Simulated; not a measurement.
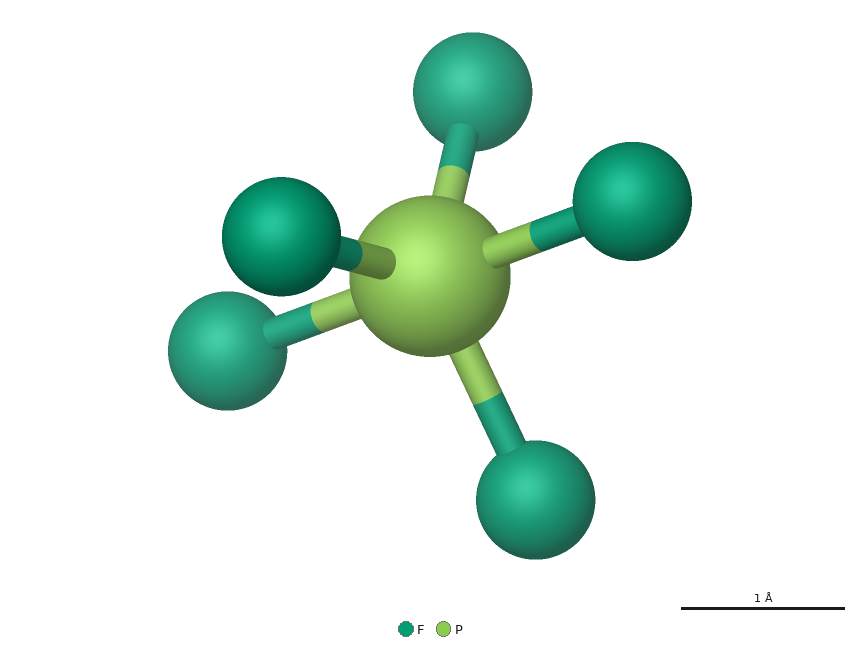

Rendered structure (ball-and-stick style). Every bond is drawn as one stick, whatever its order.

Computed geometry: PBE0-D4/def2-TZVP optimisation.

Q: Count the atoms of each element.

A: PF₅, 6 atoms: 1 phosphorus and 5 fluorine.

Q: What is its SMILES?

A: FP(F)(F)(F)F

Q: Give the symmetry (Schoenflies symbol).

A: D3h.

Q: How many sets of symmetry-equivalent atoms are there?

A: 3: 3 F, 1 P, 2 F.

Time and hardware: a run of the PBE0-D4/def2-TZVP relaxation behind this needed 11 s of wall time on 4 threads of Arm Neoverse V2. Shared host; development build.
